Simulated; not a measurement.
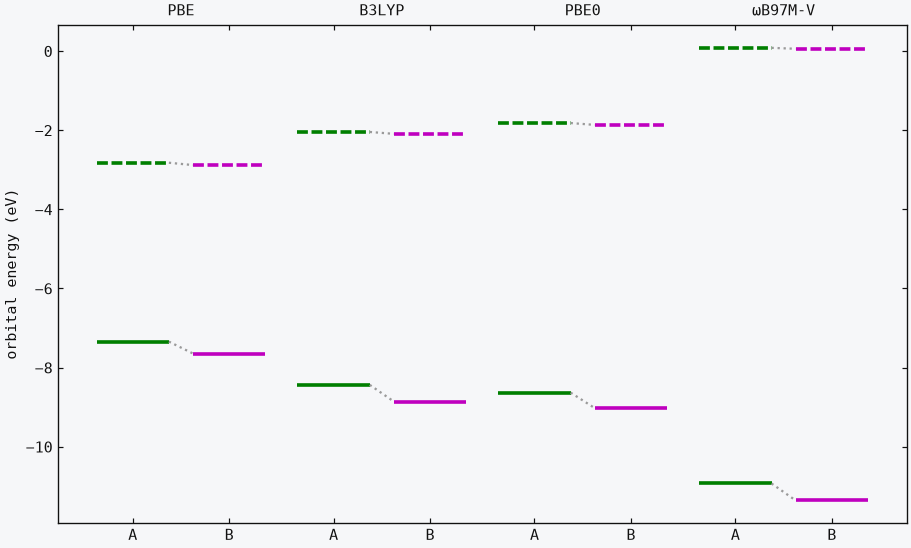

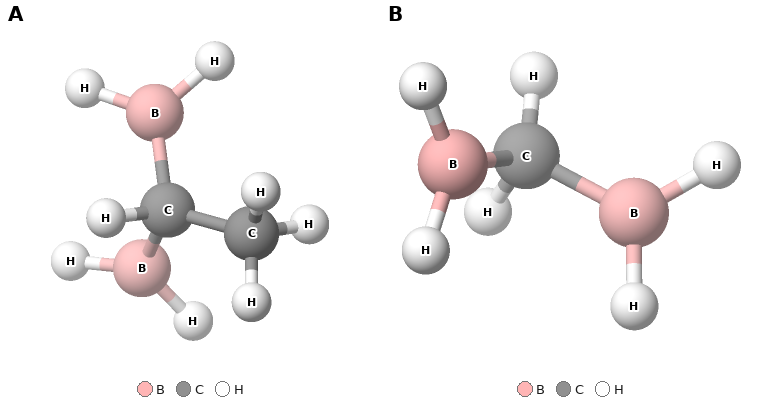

One change: A, C₂H₈B₂ (SMILES BC(B)C), becomes B, CH₆B₂ (SMILES BCB). CH₃ on C is replaced by H. HOMO (solid) and LUMO (dashed) computed in def2-TZVPP at PBE0-D4/def2-TZVP geometries, both minima by their frequencies, gas phase. Empty levels above zero depend strongly on the basis.

**What does the change do to HOMO and LUMO?**

PBE: the HOMO falls by 0.30 eV, the LUMO falls by 0.06 eV, and the separation goes from 4.52 to 4.76 eV. B3LYP: the HOMO falls by 0.42 eV, the LUMO falls by 0.05 eV, and the separation goes from 6.39 to 6.77 eV. PBE0: the HOMO falls by 0.39 eV, the LUMO falls by 0.05 eV, and the separation goes from 6.81 to 7.16 eV. ωB97M-V: the HOMO falls by 0.43 eV, the LUMO falls by 0.02 eV, and the separation goes from 11.01 to 11.42 eV.

**Do the functionals agree on the effect?**

They agree on the direction for both levels; the HOMO shift lies between −0.43 and −0.30 eV and the LUMO shift between −0.06 and −0.02 eV, while the separations themselves differ by up to 6.7 eV between functionals.
